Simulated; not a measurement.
# Zone-centre vibrations of KI

KI in the hexagonal space group P6₃/mmc; a = 5.975 Å and c = 6.950 Å. The modes were computed with PBEsol by linear response, at the computed lattice constants. Each line is drawn with a width of 4 cm⁻¹, chosen for the plot; the lines are those of transverse modes, and the longitudinal ones of polar modes lie higher.

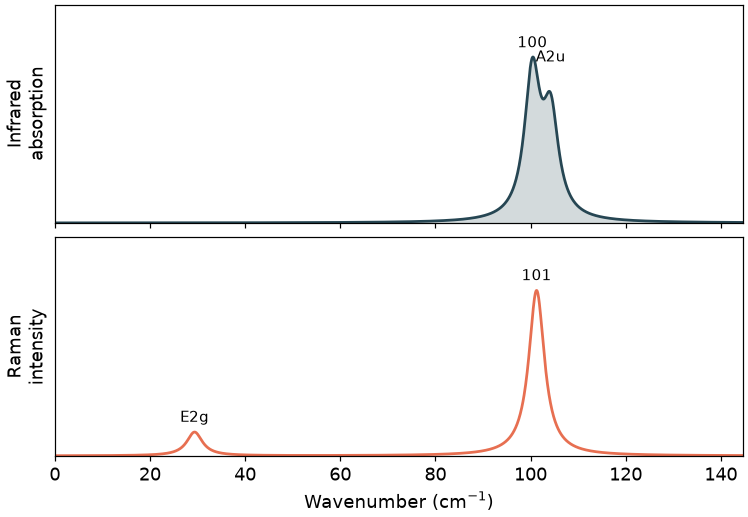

The primitive cell has four atoms, so there are 9 optical modes at the zone centre; they fall on six frequencies. In the infrared spectrum the mode at 100.4 cm⁻¹ is the strongest. In the Raman spectrum the mode at 101.3 cm⁻¹ stands out. The crystal has a centre of inversion, so no mode shows in both spectra. The modes at 46 and 111 cm⁻¹ have next to no strength in either spectrum.

This is a hypothetical crystal: its structure was drawn up for calculations, not measured. Its layers are held together partly by dispersion forces, which PBEsol leaves out, so spacings and soft modes between them are uncertain.

Cost of the run (DFPT phonons and Raman tensors, PBEsol, KI, 4 atoms, k-mesh 6×6×4, cutoff 420 eV): 4.4 min of wall time on 4 threads of Intel Xeon Platinum 8259CL at 2.50GHz (Skylake/Cascade Lake), shared host.
